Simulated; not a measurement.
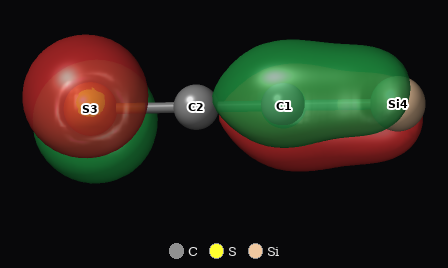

C2SSi (SMILES [Si]=C=C=S). The HOMO at ±0.15 Å⁻³ᐟ² (green and red are the two phases), seen from one side.

Geometry: PBE0-D3(BJ)/def2-SVP.

These are results of isolated molecule in a Gaussian basis; Kohn-Sham density functional theory, functional PBE0, not measurements.

**Where does this orbital lie, and at what energy?**

Its weight (Hirshfeld) is mainly on S3 (about 40 %), C1 (about 30 %), Si4 (about 20 %) and C2 (about 10 %). It is one of a degenerate set, so its orientation is arbitrary. Its energy is −7.14 eV.

The run behind this (4 atoms in its input) needed 6.3 s on one thread of Arm Neoverse V1. The host was shared, so the time is rough. The program was a development build.
